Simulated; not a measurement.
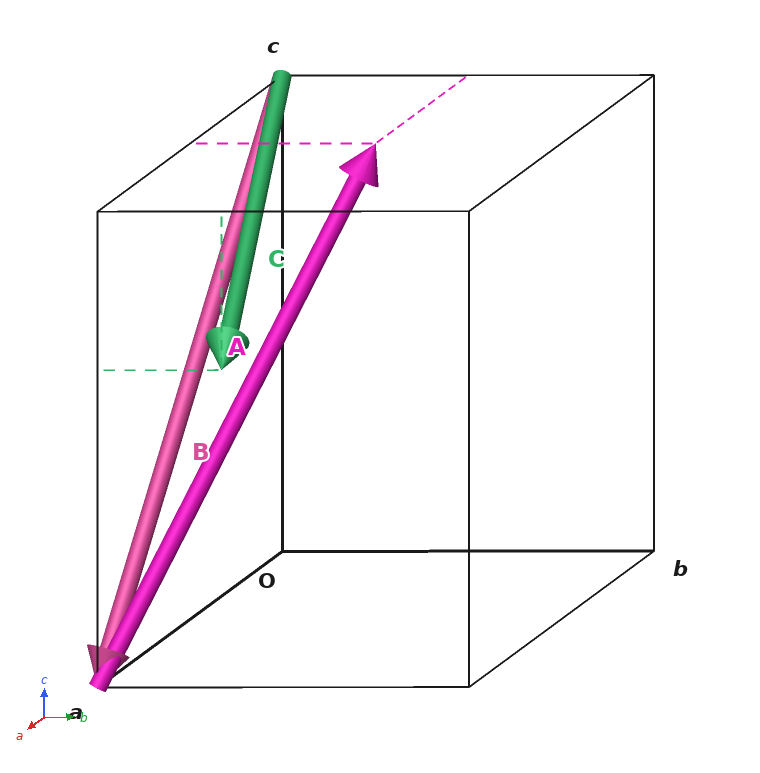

Each arrow starts at a corner of the unit cell and ends on its surface; where a tip isn't a corner, dashed lines run from it parallel to the axes. Crystal: AcP2, coordinates from a relaxation at fixed volume with DFT PBEsol, scalar-relativistic, plane waves, PAW; the starting structure was generated, so it need not be a known form of this composition. Symmetry computed with spglib at a tolerance of 0.002 Å; standard conventional cell.

a = 5.090 Å, b = 5.090 Å, c = 7.189 Å, α = 90.00°, β = 90.00°, γ = 120.00°.

> Which lattice directions are drawn?

Arrow A runs from (1, 0, 0) to (1/2, 1/2, 1), so [−1 1 2], in four indices [−1 1 0 2]; Arrow B runs from (0, 0, 1) to (1, 0, 0), so [1 0 −1], in four indices [2 −1 −1 −3]; Arrow C runs from (0, 0, 1) to (1, 1/3, 2/3), so [3 1 −1], in four indices [5 −1 −4 −3].

> How long is the vector ua + vb + wc in each case, and what angles do the directions make?

A 16.866 Å; B 8.808 Å; C 15.265 Å. A–B: 163.2°. A–C: 134.7°. B–C: 30.0°.

> In P6/mmm (No. 191), how many directions are equivalent to A (Laue class 6/mmm, both senses counted)?

12.

Run time: the PBEsol fixed-volume relaxation behind this (3 atoms in its input) took 11 s of wall time on 4 threads (processor not recorded). Command: `dft run input.yaml --threads 4 --pin off --max-ram 4096MiB --backend cpu --events-out ev --progress --plain --runs-dir out`. The program was a development build.
